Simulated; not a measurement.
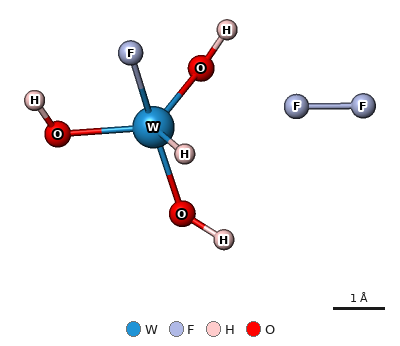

WH$_{4}$O$_{3}$F$_{3}$ (multiplicity 2), before the relaxation. The picture is a ball-and-stick view, seen face on.

The run was meant to prepare an end point of a later path (reaction) calculation, from a guessed geometry; whether the relaxed structure still is that end point isn't judged here.

Level of theory: UKS PBE/def2-SVP.

The input:
```yaml
crystal:
  periodic: [false, false, false]
  atoms:
    - { symbol: W, position_ang: [-0.223138, -0.152011, -0.396383] }
    - { symbol: F, position_ang: [0.189215, 0.050789, 2.613305] }
    - { symbol: F, position_ang: [1.6781, 0.208756, -0.486578] }
    - { symbol: H, position_ang: [-0.072071, 1.278219, 0.524527] }
    - { symbol: O, position_ang: [-2.055364, 0.118372, -0.057411] }
    - { symbol: H, position_ang: [-2.567808, 0.337934, 0.743828] }
    - { symbol: O, position_ang: [0.088459, -1.887735, 0.30776] }
    - { symbol: H, position_ang: [0.828163, -2.064491, 0.922661] }
    - { symbol: O, position_ang: [-0.066179, 0.206539, -2.249692] }
    - { symbol: H, position_ang: [0.849756, 0.440573, -2.529115] }
    - { symbol: F, position_ang: [-0.106834, -0.367946, 3.845998] }
magnetization:
  spin_polarized: true
  initial_magnetization: 1
basis:
  gaussian: { orbitals: def2-SVP }
hamiltonian:
  xc: pbe
relax:
  f_tol: 0.03
  max_steps: 50
```

Launched with:
```bash
dft run input.yaml --threads 4 --pin off --max-ram 5120MiB --backend cpu --events-out ev --progress --plain --runs-dir out
```

**Where does the relaxation end?**

After 31 accepted moves (34 points after the start) the energy has fallen by 124.7 kcal/mol. Largest force component: 5.5 eV/Å at the start, 0.0084 eV/Å at the end. The line search rejected the trial steps at points 5, 30, 33 of the run, counted from 0. The largest moves after the best rigid fit, 2.00 Å, are those of H4 and F11. By element the largest moves are H 2.00 Å, F 1.99 Å, O 0.72 Å, W 0.65 Å. Among the contacts that change: H8–F11 3.507 → 0.944 Å, F2–F11 1.335 → 3.239 Å, W1–H4 1.708 → 3.355 Å, W1–F2 3.045 → 1.883 Å. New bonds form, among them: H8–F11 (3.51 → 0.94 Å), W1–F2 (3.04 → 1.88 Å). Bonds break, among them: F2–F11 (1.34 → 3.24 Å), O7–H8 (0.98 → 1.81 Å), W1–H4 (1.71 → 3.35 Å). Among the angles between lasting bonds that change: O5–W1–O9 103.3° → 87.7°, O7–W1–O9 121.5° → 108.5°, F3–W1–O7 91.5° → 100.5°.

The structure at the end:

```xyz
11

W     0.1474   -0.2342    0.1351
F     0.5211    0.7805    1.6771
F     1.8431    0.4079   -0.4238
H    -0.3271    3.0464   -0.3824
O    -1.6908   -0.1823    0.4873
H    -2.4144    0.4664    0.4324
O     0.5074   -1.8996    0.3751
H     0.0600   -2.3885    2.0634
O    -0.2776    0.0358   -1.7096
H     0.4648    0.2457   -2.3097
F    -0.2916   -2.1090    2.8939
```

The end point in the same view:

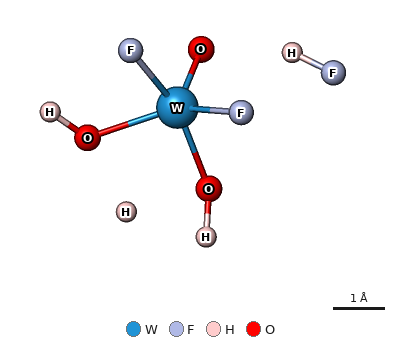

Limits of the set-up: the start holds two separate molecules, 2.4 Å apart at their closest, whose relative position is a soft coordinate and is computed without a dispersion correction.

Cost: the PBE/def2-SVP relaxation behind this (11 atoms in its input) needed 2.4 min on 4 threads of Arm Neoverse V2, with a peak memory of 0.25 GiB. The host was shared, and the program was a development build.
